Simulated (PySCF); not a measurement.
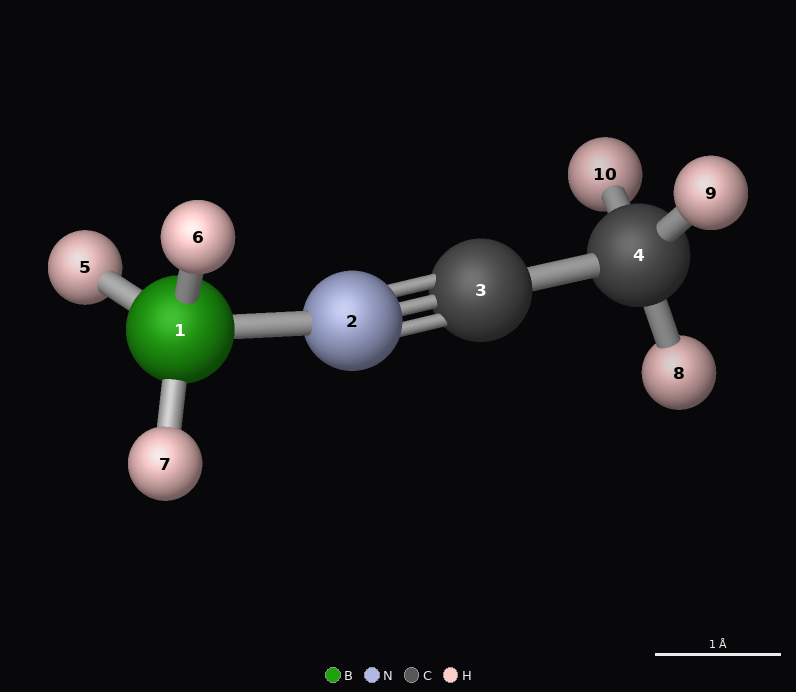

The atoms are numbered. Geometry: a frame of a GFN2-xTB molecular-dynamics simulation, not a minimum.

List the bonds and their lengths.

| bond | length (Å) | order |
| --- | --- | --- |
| B1–N2 | 1.510 | single |
| B1–H5 | 1.223 | single |
| B1–H6 | 1.134 | single |
| B1–H7 | 1.101 | single |
| N2–C3 | 1.146 | triple |
| C3–C4 | 1.443 | single |
| C4–H8 | 1.095 | single |
| C4–H9 | 1.043 | single |
| C4–H10 | 1.107 | single |

The PBE0/pcSseg-1 NMR shielding run behind this (10 atoms in its input) needed 12 s of wall time on one thread (processor not recorded).
